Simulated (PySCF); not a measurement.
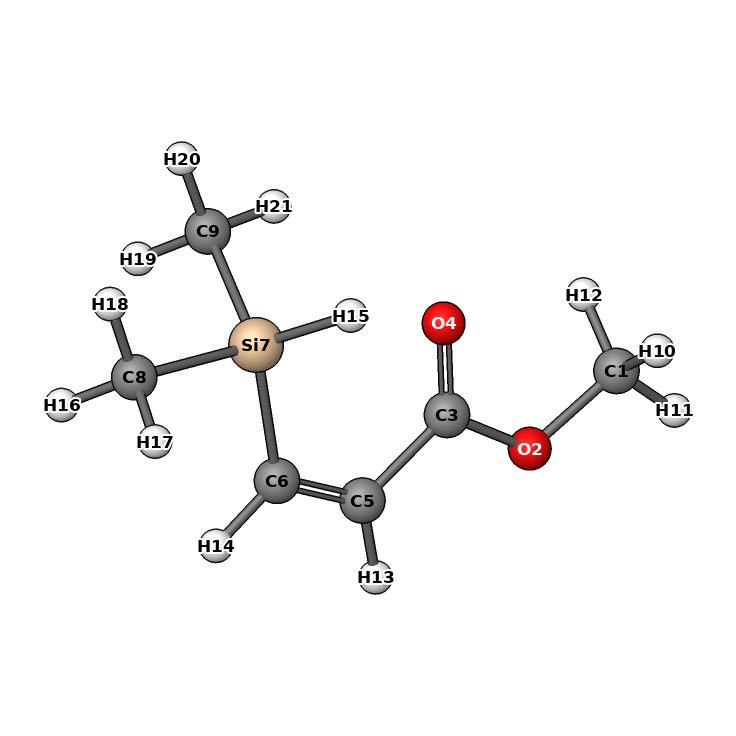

The questions are on isotropic NMR shieldings of the C atoms. Computed geometry: GFN2-xTB optimisation. No frequency run is at hand to confirm it as a minimum. Level of theory: GIAO PBE0/pcSseg-1 NMR shielding, non-relativistic, gas phase (PySCF 2.14.0).

List the isotropic NMR shieldings of the C atoms.

| atom | σ (ppm) |
| --- | --- |
| C1 | 132.8 |
| C3 | 10.2 |
| C5 | 46.5 |
| C6 | 17.8 |
| C8 | 186.9 |
| C9 | 190.0 |

The geometry is semi-empirical. Around Si such bond lengths and angles can be off by a tenth of an ångström or more and by several degrees, and values that hang on the shape move with them.

The PBE0/pcSseg-1 NMR shielding run behind this (21 atoms in its input) took 2.4 min (wall time) on one thread of Intel Xeon at 2.5 GHz, with a peak memory of 0.98 GiB. The host was shared with other jobs.
